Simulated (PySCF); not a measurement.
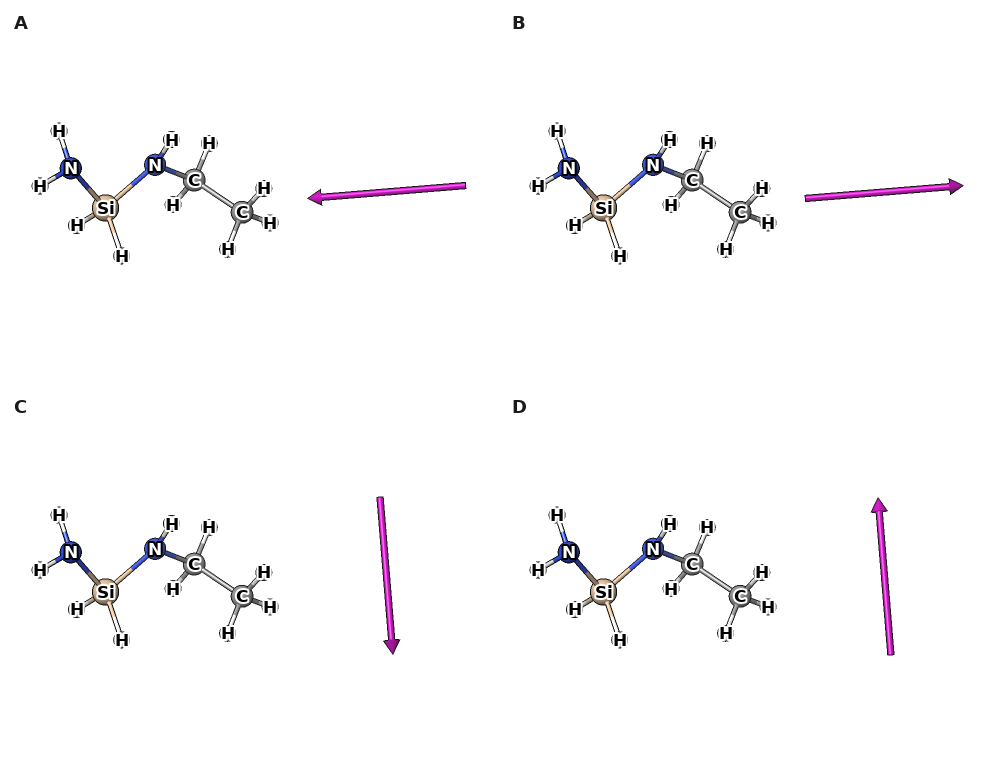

The same molecule four times, each with an arrow. The geometry was computed by an optimisation with GFN2-xTB. No frequency run is at hand to confirm it as a minimum. Method: CAM-B3LYP/def2-SVPD, gas phase (PySCF 2.14.0).

> Which arrow points along the dipole moment, from the negative to the positive end?

D. The dipole moment is 0.44 D.

The geometry is semi-empirical. Around Si such bond lengths and angles can be off by a tenth of an ångström or more and by several degrees, and values that hang on the shape move with them.

Timing: the TDDFT CAM-B3LYP/def2-SVPD run behind this (15 atoms in its input) needed 61 s on one thread of Intel Xeon at 2.5 GHz, with a peak memory of 0.8 GiB. The host was shared, so the time is rough.
